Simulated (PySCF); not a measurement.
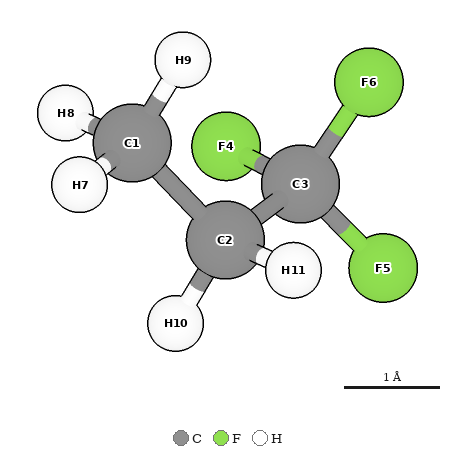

The structure as given in the input (ball-and-stick view, seen at a tilt; atoms are numbered from 1 in the order of the input). Bond lengths as drawn: C–C 1.51 to 1.52 Å, C–F 1.34 Å and C–H 1.09 Å.

**Run report: C3H5F3, excited-state calculation**

The run: excited-state calculation of C3H5F3 (1,1,1-trifluoropropane). Method and program: TDDFT PBE0/aug-cc-pVDZ, vertical, gas phase, core orbitals frozen in the response (PySCF 2.14.0).

The geometry comes from this level: GFN2-xTB. It belongs to a series of runs on one base structure; here: PBE0/aug-cc-pVDZ; 12 states; guess atom.

**Input**
```
{"job": {"kind": "uv", "xc": "PBE0", "basis": "aug-cc-pVDZ", "nstates": 12, "ntriplets": 5, "tda": false, "scf": {"guess": "atom"}}, "charge": 0, "multiplicity": 1}
C      1.282051    -0.241759    -0.117933
C      0.045748     0.646397    -0.031064
C     -1.209120    -0.188167     0.122140
F     -1.399840    -1.027142    -0.907328
F     -2.313317     0.574114     0.199411
F     -1.193733    -0.943809     1.230570
H      2.170744     0.373595    -0.223724
H      1.212061    -0.905964    -0.976180
H      1.380298    -0.844702     0.781714
H     -0.070511     1.247084    -0.934779
H      0.101043     1.313024     0.831209
```

The first line tells a small driver script what to run in PySCF; the rest is the geometry in Å.

Command:
```bash
OMP_NUM_THREADS=1 python <driver script> task.json out
```

**Log**
```
final grid: 95296 points
cycle   1  E = -416.2643303994  dE =  1.359e+00  |g| = 1.052e+00  |ddm| = 8.010e+00
cycle   2  E = -416.2061685981  dE =  5.816e-02  |g| = 1.149e+00  |ddm| = 3.960e+00
cycle   3  E = -416.5088391235  dE = -3.027e-01  |g| = 7.627e-02  |ddm| = 1.900e+00
cycle   4  E = -416.5096565161  dE = -8.174e-04  |g| = 4.207e-02  |ddm| = 1.802e-01
cycle   5  E = -416.5099923882  dE = -3.359e-04  |g| = 8.484e-03  |ddm| = 6.945e-02
cycle   6  E = -416.5100048500  dE = -1.246e-05  |g| = 2.120e-03  |ddm| = 1.432e-02
cycle   7  E = -416.5100056376  dE = -7.876e-07  |g| = 4.892e-04  |ddm| = 3.814e-03
cycle   8  E = -416.5100056711  dE = -3.353e-08  |g| = 2.468e-04  |ddm| = 9.314e-04
cycle   9  E = -416.5100056813  dE = -1.016e-08  |g| = 2.712e-05  |ddm| = 3.167e-04
cycle  10  E = -416.5100056814  dE = -1.438e-10  |g| = 5.218e-06  |ddm| = 5.491e-05
converged SCF energy = -416.5100056814

Static polarisability (au): isotropic 41.093, principal 38.570 39.820 44.887

Singlet excitations
state   eV       nm        f      main configurations
  1   9.1358    135.7   0.00449   H->L 0.98
  2   9.2071    134.7   0.00059   H-1->L 0.98
  3   9.7930    126.6   0.00678   H-2->L 0.79, H->L+1 0.17
  4   9.8488    125.9   0.02982   H->L+1 0.80, H-2->L 0.17
  5   9.9187    125.0   0.06930   H-1->L+1 0.94
  6   9.9516    124.6   0.00298   H->L+2 0.95
  7  10.0805    123.0   0.04423   H-1->L+2 0.88, H->L+3 0.09
  8  10.1427    122.2   0.06462   H->L+3 0.86, H-1->L+2 0.10
  9  10.2779    120.6   0.00074   H-1->L+3 0.97
 10  10.4521    118.6   0.10121   H-2->L+1 0.95
 11  10.5696    117.3   0.00150   H-3->L 0.78, H-2->L+2 0.16
 12  10.5863    117.1   0.02119   H-2->L+2 0.81, H-3->L 0.15

Triplet excitations (Tamm-Dancoff, eV): 8.9493 9.0027 9.5669 9.6580 9.6600
```

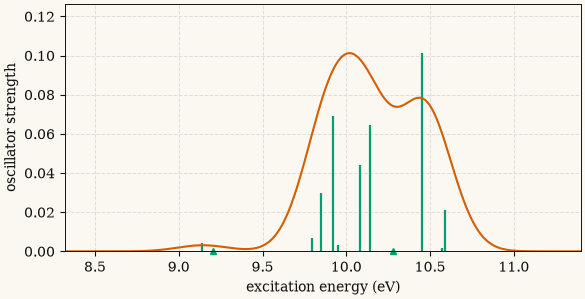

Computed excitations as sticks (degenerate states added up, dark ones marked on the axis), with a Gaussian envelope of 0.35 eV full width at half maximum, scaled to the tallest. Of the 12 states the lowest lies at 9.14 eV (f = 0.004); the strongest line is at 10.45 eV, or 119 nm (f = 0.101).

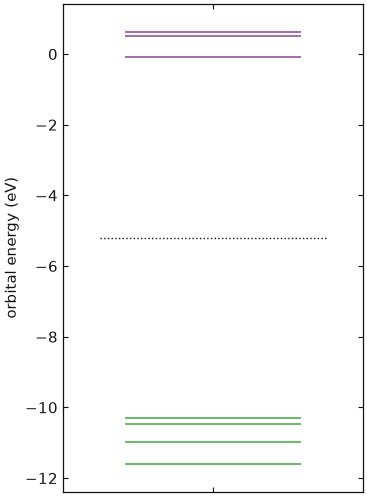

Orbital energies near the frontier; the dotted line parts filled from empty levels, and levels within 0.02 eV of each other stand side by side. Highest filled −10.30 eV, lowest empty −0.10 eV, 10.20 eV apart.

**Results in brief**

- outcome: converged
- total energy: −416.510006 hartree
- HOMO: −10.30 eV
- LUMO: −0.10 eV
- dipole moment: 2.47 D
- mean polarisability: 41.09 a.u.
- lowest singlet excitation: 9.14 eV
- hardware: 1 CPU thread, shared host
- wall time: 31 s
- peak memory: 0.67 GiB

**Remarks**

Settings chosen away from the usual ones: PBE0/aug-cc-pVDZ; 12 states; guess atom.

Hardware: one thread of Intel Xeon Platinum 8259CL. The machine was shared with other jobs.
